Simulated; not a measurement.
The Pu⁷⁸⁺ ion; electrons: [Ne] 3s2 3p4 (high spin). Theory: scalar-relativistic Kohn-Sham, BLYP, spin-polarised, spherical densities, point nucleus (computed with the in-house radial solver).

Wanted: the radial spin density.

The curve integrates to 2 unpaired electrons, held by 3p (+2). Its largest value, 18.1 electrons/bohr, lies near r = 0.13 bohr. Regions of the opposite sign are negligible.

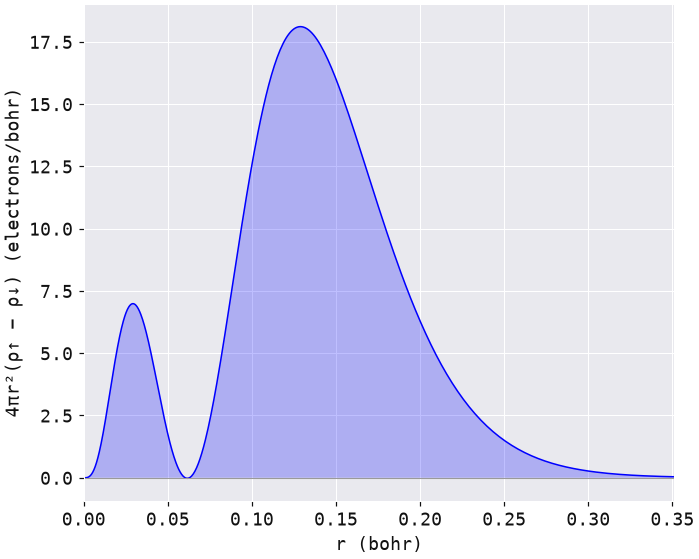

The run behind this took 0.12 s (wall time) on one thread (processor not recorded).
